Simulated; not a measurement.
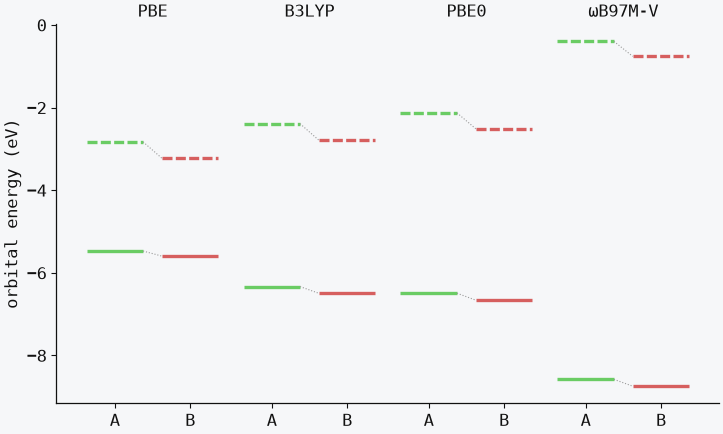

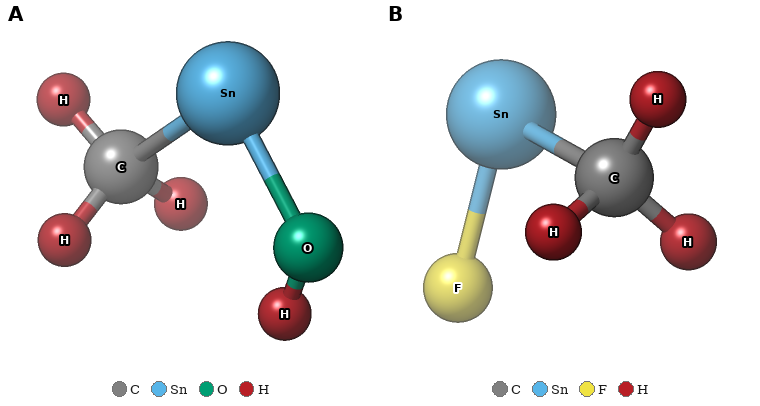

One change: A, CH₄OSn (SMILES [CH3][Sn][OH]), becomes B, CH₃FSn (SMILES [CH3][Sn][F]). OH on Sn is replaced by F. HOMO (solid) and LUMO (dashed) computed in def2-TZVPP at PBE0-D4/def2-TZVP geometries, both minima by their frequencies, gas phase.

> What does the change do to HOMO and LUMO?

PBE: the HOMO falls by 0.12 eV, the LUMO falls by 0.40 eV, and the separation goes from 2.64 to 2.37 eV. B3LYP: the HOMO falls by 0.16 eV, the LUMO falls by 0.40 eV, and the separation goes from 3.94 to 3.71 eV. PBE0: the HOMO falls by 0.17 eV, the LUMO falls by 0.39 eV, and the separation goes from 4.37 to 4.15 eV. ωB97M-V: the HOMO falls by 0.17 eV, the LUMO falls by 0.36 eV, and the separation goes from 8.18 to 7.99 eV.

> Do the functionals agree on the effect?

They agree on the direction for both levels; the HOMO shift lies between −0.17 and −0.12 eV and the LUMO shift between −0.40 and −0.36 eV, while the separations themselves differ by up to 5.6 eV between functionals.

Known limits of this run: core potentials past krypton; spin-orbit coupling is left out, and with Sn it can shift these values.
